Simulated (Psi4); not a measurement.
# C2H3BrO (acetyl bromide) at B3LYP/6-31G(d) (spherical functions)

Aim: the energy change on altering one bond length of C2H3BrO (acetyl bromide) at B3LYP/6-31G* (spherical functions), from 2 runs. 

The calculation is run with Psi4 1.11.

## 1. The structure to begin with

C2H3BrO: 7 atoms, total charge 0, spin state singlet. SMILES: `CC(=O)Br`. The coordinates come from a PBE0-D4/def2-TZVP relaxation.

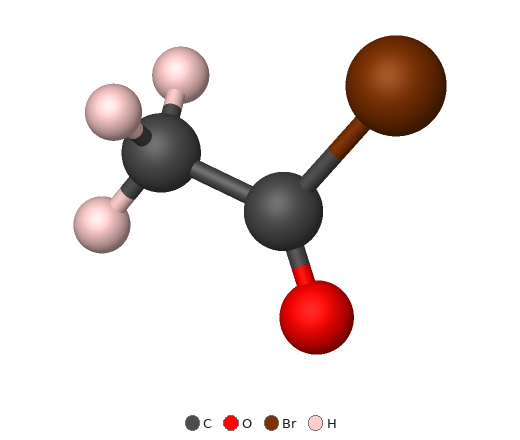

Viewed from a chosen angle; carbon dark grey, oxygen red, bromine brown, hydrogen pink.

## 2. Energy and forces at B3LYP/6-31G(d) (spherical functions)

File calc.inp:

```
memory 2200 mb

molecule {
  0 1
  C      0.317220     0.588950     0.223620
  C     -0.346220    -0.731400     0.032370
  O     -0.609500    -1.539260     0.844740
  Br    -0.791980    -1.052340    -1.866800
  H      0.547050     0.728270     1.279450
  H     -0.343270     1.379670    -0.135480
  H      1.226720     0.626100    -0.377900
  symmetry c1
  no_reorient
  no_com
}

set puream true
set e_convergence 1e-09
set d_convergence 1e-08
set scf_type pk
set dft_radial_points 99
set dft_spherical_points 590

energy_value = gradient('b3lyp/6-31G*')
print_variables()
```

Started as:

```
$ psi4 calc.inp calc.out -n 1
```

calc.out:

```text
[...]
  Running in c1 symmetry.
[...]
  Nuclear repulsion =  229.004579558639108
[...]
  Multiplicity = 1
[...]
  Nalpha       = 29
  Nbeta        = 29
[...]
    Number of basis functions: 80
[...]
   @RKS iter   1: -2726.66632165646752   -1.43591e+00   1.96613e-02 ADIIS/DIIS
[...]
   @RKS iter  12: -2727.11941777495804   -5.91172e-12   5.14613e-09 DIIS
[...]
    Orbital Energies [Eh]
    ---------------------
    Doubly Occupied:
       1A   -482.812726     2A    -62.508916     3A    -56.327738
       4A    -56.324948     5A    -56.324516     6A    -19.192075
       7A    -10.339260     8A    -10.217969     9A     -8.706073
      10A     -6.534673    11A     -6.524517    12A     -6.523161
      13A     -2.629014    14A     -2.626346    15A     -2.625312
      16A     -2.617263    17A     -2.617231    18A     -1.108698
      19A     -0.813052    20A     -0.759642    21A     -0.562504
      22A     -0.494797    23A     -0.483497    24A     -0.479358
      25A     -0.420583    26A     -0.407375    27A     -0.300792
      28A     -0.298926    29A     -0.286830
[...]
  @RKS Final Energy: -2727.11941777495804
   => Energetics <=
    Nuclear Repulsion Energy =            229.0045795586391080
    One-Electron Energy =               -4245.0680753564211045
    Two-Electron Energy =                1378.9939788971562393
    DFT Exchange-Correlation Energy =     -90.0499008743328346
    Empirical Dispersion Energy =           0.0000000000000000
    VV10 Nonlocal Energy =                  0.0000000000000000
    Total Energy =                      -2727.1194177749584924
[...]
 Multipole Moments:
 ------------------------------------------------------------------------------------
     Multipole            Electronic (a.u.)      Nuclear  (a.u.)        Total (a.u.)
 ------------------------------------------------------------------------------------
 L = 1.  Multiply by 2.5417464519 to convert [e a0] to [Debye]
 Dipole X            :         59.7236513          -59.2217491            0.5019022
 Dipole Y            :         90.2900734          -89.3210045            0.9690690
 Dipole Z            :        106.5883901         -106.3501392            0.2382510
 Magnitude           :                                                    1.1170336
[...]
  -Total Gradient:
     Atom            X                  Y                   Z
    ------   -----------------  -----------------  -----------------
       1       -0.002370819047    -0.004932717845    -0.000059019552
       2       -0.003288794815    -0.008761186989     0.006017169852
       3        0.004876476897     0.015322994015    -0.016168018638
       4        0.002881841444     0.002276289836     0.011635957136
       5       -0.000618255165    -0.000633377885    -0.002037772748
       6        0.000779501568    -0.002370547347     0.000072323664
       7       -0.002263316784    -0.000908894774     0.000540745607
[...]
```

It took 25 s on 1 thread of AMD EPYC 7R43 (Zen 3), shared host; peak memory 0.99 GiB.

## 3. The distorted shape at the same level

File calc.inp:

```
memory 2.2 GB

molecule molecule1 {
  0 1
  C      0.515371     0.351729     0.331352
  C     -0.148069    -0.968621     0.140102
  O     -0.411349    -1.776481     0.952472
  Br    -0.593829    -1.289561    -1.759068
  H      0.745201     0.491049     1.387182
  H     -0.343270     1.379670    -0.135480
  H      1.424871     0.388879    -0.270168
  units angstrom
  symmetry c1
}

set basis 6-31G*
set puream true
set e_convergence 1e-09
set d_convergence 1e-08
set scf_type pk
set dft_radial_points 99
set dft_spherical_points 590

E, wfn = gradient("b3lyp", return_wfn=True)
oeprop(wfn, "DIPOLE", "MAYER_INDICES", "LOWDIN_CHARGES", title="B3LYP")
print_variables()
```

Started as:

```
$ psi4 -n 1 calc.inp calc.out
```

calc.out, shortened:

```text
[...]
  Running in c1 symmetry.
[...]
  Nuclear repulsion =  227.764215704872299
[...]
  Multiplicity = 1
[...]
  Nalpha       = 29
  Nbeta        = 29
[...]
    Number of basis functions: 80
[...]
   @RKS iter   1: -2726.62256833713855   -1.50189e+00   1.96376e-02 ADIIS/DIIS
[...]
   @RKS iter  12: -2727.08255036762421   -2.72848e-12   9.76544e-09 DIIS
[...]
  @RKS Final Energy: -2727.08255036762421
   => Energetics <=
    Nuclear Repulsion Energy =            227.7642157048722993
    One-Electron Energy =               -4242.6345112524522847
    Two-Electron Energy =                1377.7637754815787048
    DFT Exchange-Correlation Energy =     -89.9760303016226004
    Empirical Dispersion Energy =           0.0000000000000000
    VV10 Nonlocal Energy =                  0.0000000000000000
    Total Energy =                      -2727.0825503676242079
[...]
  -Total Gradient:
     Atom            X                  Y                   Z
    ------   -----------------  -----------------  -----------------
       1        0.043813261860    -0.058231728737     0.024342517477
       2        0.000269394390    -0.015114197018     0.011201907499
       3        0.004297618429     0.015405303300    -0.018083903608
       4        0.002291049436     0.003122143209     0.011096403653
       5        0.002571126450    -0.004401983090    -0.001028726502
       6       -0.054726371619     0.064610493469    -0.030232350246
       7        0.001479117834    -0.005395415725     0.002704899091
[...]
 Multipole Moments:
 ------------------------------------------------------------------------------------
     Multipole            Electronic (a.u.)      Nuclear  (a.u.)        Total (a.u.)
 ------------------------------------------------------------------------------------
 L = 1.  Multiply by 2.5417464519 to convert [e a0] to [Debye]
 Dipole X            :         -4.0241383            4.5434813            0.5193429
 Dipole Y            :         -5.8030026            6.7517902            0.9487875
 Dipole Z            :        -10.1209062           10.3681163            0.2472101
 Magnitude           :                                                    1.1095169
[...]
```

It took 26 s on 1 thread of AMD EPYC 7R43 (Zen 3), shared host; peak memory 0.99 GiB.

## 4. Summary of results

At B3LYP/6-31G* (spherical functions):

| quantity | value |
| --- | --- |
| first shape: total energy | -2727.11942 Eh |
| first shape: dipole moment | 2.84 D |
| first shape: HOMO energy | -7.81 eV |
| first shape: LUMO energy | -1.12 eV |
| first shape: HOMO–LUMO gap | 6.68 eV |
| first shape: largest force on an atom | 1.173 eV/Å |
| distorted shape: total energy | -2727.08255 Eh |
| distorted shape: dipole moment | 2.82 D |
| distorted shape: HOMO energy | -7.79 eV |
| distorted shape: LUMO energy | -1.47 eV |
| distorted shape: HOMO–LUMO gap | 6.32 eV |
| distorted shape: largest force on an atom | 4.623 eV/Å |
| energy change with the C1–H6 bond stretched from 1.091 to 1.418 Å | 1.003 eV |

With the C1–H6 bond stretched from 1.091 to 1.418 Å the energy rises by 1.00 eV (97 kJ/mol). The first shape isn't relaxed at this level, so the change isn't measured from a minimum. The largest force (first shape) is 1.17 eV/Å: the shape isn't a stationary point for this species at this level.
